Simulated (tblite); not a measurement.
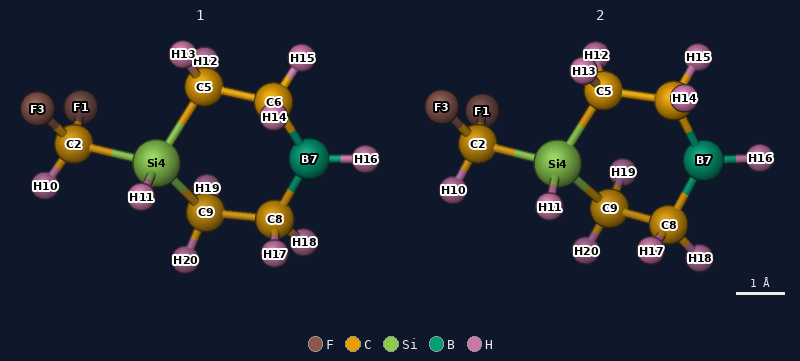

Two geometries of C5H11BF2Si, drawn at one scale. One is the start of a relaxation, the other its converged end. The picture is a ball-and-stick view, seen at a tilt.

Level of theory: tblite 0.8.0, GFN2-xTB geometry optimisation, gas phase. 

Which of the two is the end point?

Answer. Structure 1 is the relaxed one. The atom that moves furthest after the best rigid fit is H17 (0.57 Å). Largest moves by element: H 0.57 Å, C 0.27 Å, F 0.14 Å, B 0.13 Å, Si 0.10 Å. Some distances before and after: C2–Si4 1.858 → 1.937 Å, C5–C6 1.495 → 1.536 Å, Si4–C5 1.852 → 1.891 Å, F1–C2 1.402 → 1.364 Å. Among the angles between lasting bonds that change: B7–C8–C9 108.0° → 118.6°, B7–C6–H14 113.3° → 103.6°, Si4–C2–H10 106.6° → 115.6°. Among other motions, torsion angles change about C5–C6 by about 30°, B7–C8 by about 25°, C8–C9 by about 20°. After 85 geometry steps the energy has fallen by 15.1 kcal/mol. Cost: 1.2 s on 1 thread of Arm Neoverse N1, with other jobs on the host.
